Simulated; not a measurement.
**RbGdSe2 (R-3m): the equilibrium volume**

At what volume is RbGdSe2 (R-3m) free of pressure? This structure was made by substitution into a known type, so it needn't be the compound's stable form.

Method: DFT r²SCAN, scalar-relativistic, plane waves, PAW.

2 further runs of the same task are left out: 2 set aside as unsound or not needed. Runs told in other sessions of the task aren't counted.

## 1. The system as given

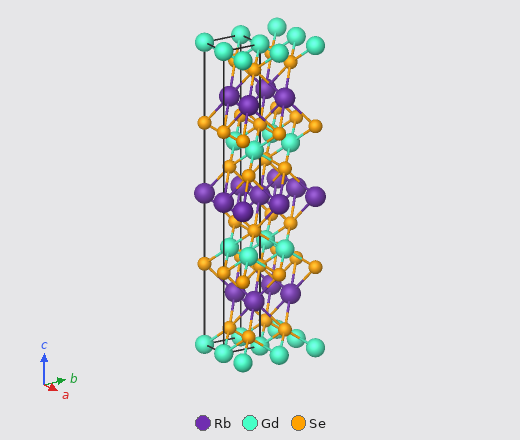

Start, viewed slightly off an axis; rubidium purple, gadolinium teal, selenium orange. 2×2×1 cells are drawn. Atoms on the faces are drawn again on the opposite ones. The cell drawn here is the conventional one.

Structure file:

```cif
data_structure
_symmetry_space_group_name_H-M 'R-3m:H'
_symmetry_Int_Tables_number 166
_cell_length_a 4.2955
_cell_length_b 4.2955
_cell_length_c 23.3916
_cell_angle_alpha 90.000
_cell_angle_beta 90.000
_cell_angle_gamma 120.000
_cell_volume 373.79
loop_
_atom_site_label
_atom_site_type_symbol
_atom_site_symmetry_multiplicity
_atom_site_Wyckoff_symbol
_atom_site_fract_x
_atom_site_fract_y
_atom_site_fract_z
_atom_site_occupancy
Rb1 Rb 3 b 0.33333 0.66667 0.16667 1
Gd1 Gd 3 a 0.00000 0.00000 0.00000 1
Se1 Se 6 c 0.00000 0.00000 0.26670 1
```

The moments start at Gd 7.00 μB.

## 2. At the starting volume (r²SCAN, 6×6×6 mesh)

input.yaml reads:

```yaml
crystal:
  lattice:
    - [2.14776433, 1.24001231, 7.7972041]
    - [-2.14776433, 1.24001231, 7.7972041]
    - [0.0, -2.48002463, 7.7972041]
  atoms:
    - { symbol: Rb, position: [0.5, 0.5, 0.5] }
    - { symbol: Gd, position: [0.0, 0.0, 0.0], spin: 7.0 }
    - { symbol: Se, position: [0.2667, 0.2667, 0.2667] }
    - { symbol: Se, position: [0.7333, 0.7333, 0.7333] }
basis:
  ecutwfc: 500
kpoints:
  mp_grid: { grid: [6, 6, 6] }
hamiltonian:
  xc: r2scan
scf:
  occupations: { method: gaussian, width: 0.1 }
  lower_state_search: "off"
output:
  forces: true
  stress: true
  eigenvalues: true
  populations: true
  hubbard: { sites: [{ species: Gd, l: f }] }
magnetization:
  spin_polarized: true
```

Command:

```sh
> dft run input.yaml --threads 8 --pin off --max-ram 14336MiB --backend cpu --events-out ev --progress --plain --runs-dir out
```

Output (excerpt; [...] marks lines left out):

```text
Warning: RAYON_NUM_THREADS=8 ignored (pool sized by the plan → 8); use --threads N
[...]
Gd: projections on atomic orbitals take those of the free atom [Kr 4d10] 4f7 5s2 5p6 5d1 6s2, of charge +0.00 (hamiltonian.pseudopotentials.projection_atoms); the dataset's partial waves leave at most 2.5e-4 of an orbital's norm unspanned inside its sphere
[...]
Pseudopotentials: kind: paw
Pseudopotential: Rb, paw, valence charge 9, recommended cutoff 500 eV (meta_gga), Rb.paw
Pseudopotential: Gd, paw, valence charge 18, recommended cutoff 500 eV (meta_gga), Gd.paw
Pseudopotential: Se, paw, valence charge 16, recommended cutoff 500 eV (meta_gga), Se.paw
Functional definition: r2SCAN
[...]
Crystal: 4 atoms, lattice volume = 124.596 Å³
Basis set: ecut = 500 eV, 3149 PW (Γ), FFT grids on a1−a3, a2−a3, a3, exchange–correlation on 128×128×240 points (64 copies of the dense FFT grid, shifted against one another)
Bands: 40, of which v1, the nominal top of the filled ones, is band 30 counted from 1 (29 counted from 0)
Symmetry: 12 space group operations
Space group: R-3m (ITA 166), of the structure as read, at distance tolerance 5.0e-5 Å
Magnetic group: BNS 166.97 (UNI 1327), of the structure as read, at distance tolerance 5.0e-5 Å
k-points: 32 of 216
[...]
Starting moments: Σ|m| = 7 μB on 1 of 4 sites
[...]
Spin contamination: 0.0174 ħ² per cell (⟨S²⟩ above its minimum at these occupations)
Per-site moments (μB) at R_I (Å): [(-0.0021396752458648556, 1.4064886508909429), (6.994382974935866, 1.2082762658289081), (-0.03468220088971157, 1.208276265828909), (-0.03468220088971136, 1.2082762658289081)]
Free energy (F): -23588.486007 eV
[...]
E sigma→0 (E₀):  -23588.486007 eV
Fermi energy:    7.919808 eV
[...]
--- Forces (eV/Å), atoms counted from 1 ---
  atom   1  Rb     0.00000000     0.00000000    -0.00000000
  atom   2  Gd    -0.00000000     0.00000000    -0.00000000
  atom   3  Se     0.00000000    -0.00000000     0.09353548
  atom   4  Se     0.00000000     0.00000000    -0.09353548
[...]
--- Stress (GPa, compression-positive) ---
       -0.258057       0.000000      -0.000000
        0.000000      -0.258057      -0.000000
       -0.000000      -0.000000       0.814011
  P = ⅓ Tr σ = 0.0993 GPa (0.993 kbar)
--- Band table (eV; the first three rows and the last of 64) ---
[...]
--- Löwdin populations: 4 sites ---
  site symbol       q [e]    m [muB]
     0     Rb      8.2547    -0.0021
     1     Gd     17.2483     7.0740
     2     Se     16.6932    -0.0401
     3     Se     16.6932    -0.0401
  spilling = 0.001873 (of n_electrons = 59.000000)
--- Occupation matrices: 1 shell (Löwdin-built; ε = 2.00e-2, provisional) ---
  Gd1 f_4F: site group D3d (-3m)
  Gd1 f_4F up     Tr n = 6.9969  λ = 0.999 0.999 1.000 1.000 1.000 1.000 1.000  [7× z3 0.14 (T1u 0.43) Eu(0.57)]
  Gd1 f_4F dn     Tr n = 0.0813  λ = 0.000 0.006 0.006 0.007 0.019 0.019 0.026  [7× z3 0.14 (T1u 0.43) Eu(0.57)]
  Tr n, λ and their labels are of the run-group-symmetrised matrices; stabiliser: 12 of 24 elements of G0×{1,Θ} (closed), max defect 8.1e-15 at τ = 4.2e-3
```

It took 20 s on 8 threads of Arm Neoverse V1, shared host; peak memory 1.1 GiB.

Read off: volume 31.149 Å³/atom, pressure 0.10 GPa, gap on the mesh 2.08 eV, spin moments in the atoms' spheres Gd 6.99 μB.

[end of part 1 of 2]
